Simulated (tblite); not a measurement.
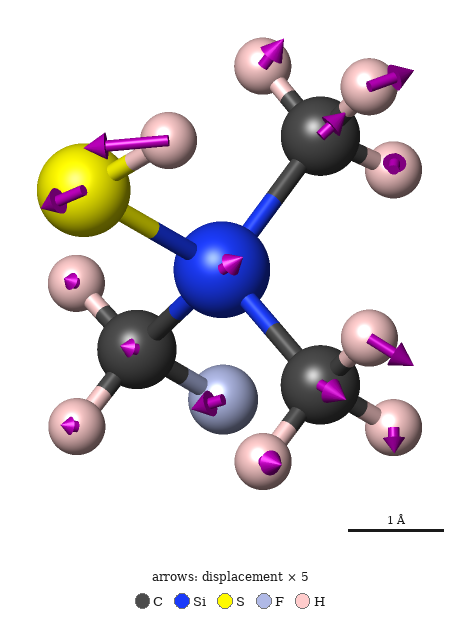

A relaxation of C₃H₉FSSi. The starting structure is drawn; purple arrows show the displacements, 5 times their true length. The two geometries are superimposed by the best rigid fit.

Style: ball-and-stick. Shown from a free direction.

The calculation used GFN2-xTB geometry optimisation, gas phase (tblite). 

Question: Which element moves most?

Answer: Hydrogen: up to 0.18 Å, against 0.12 Å for sulfur.

Question: What happened in the run?

Answer: After 41 geometry steps the energy has fallen by 3.20 kcal/mol. An H atom moves most after the best rigid fit: 0.18 Å. Largest moves by element: H 0.18 Å, S 0.12 Å, F 0.08 Å, C 0.08 Å, Si 0.06 Å. Some distances before and after: C–Si 1.860 → 1.920 Å, C–Si 1.853 → 1.901 Å, C–F 1.355 → 1.381 Å, H–S 1.344 → 1.323 Å. Among the angles between lasting bonds that change: S–Si–C 109.0° → 102.5°, C–Si–S 107.5° → 110.3°, C–Si–S 107.9° → 110.4°.

Cost: the GFN2-xTB geometry optimisation behind this (15 atoms in its input) took 0.43 s of wall time on one thread of Arm Neoverse N1, with a peak memory of 0.18 GiB. The host was shared with other jobs.
